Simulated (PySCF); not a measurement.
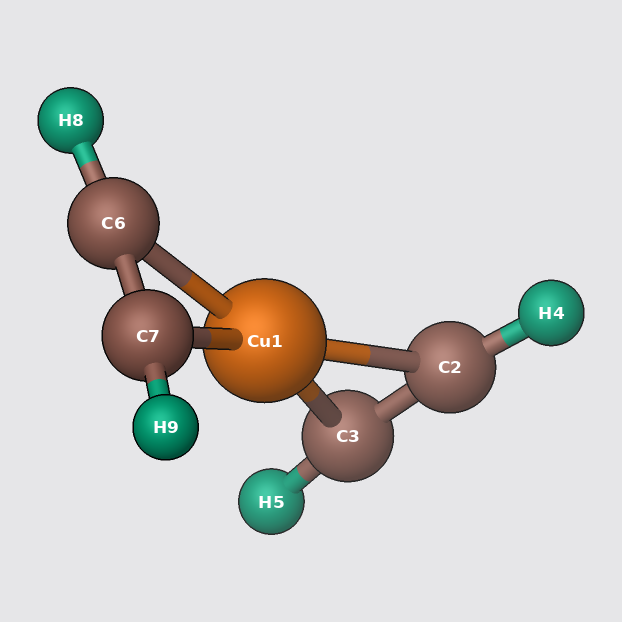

The species has charge +1 and is a spin singlet. Computed geometry: PBE0-D3(BJ)/def2-SVP optimisation. No frequency run is at hand to confirm it as a minimum. Method: delta-SCF UKS SCAN, pcX-2 on the ionised atom (unc-x2c-TZVPall on a metal), pcseg-1 elsewhere, spin-free X2C (PySCF 2.14.0).

Give the core-electron binding energies (to vacuum; p and d levels without spin–orbit splitting) of Cu1 2p, C2 1s.

```tsv
atom	level	binding energy (eV)
Cu1	2p	951.6
C2	1s	296.9
```

Time and hardware: the PySCF run behind this (9 atoms in its input) took 17 s of wall time on one thread of Arm Neoverse V1, with a peak memory of 0.53 GiB. The host was shared, so the time is rough.
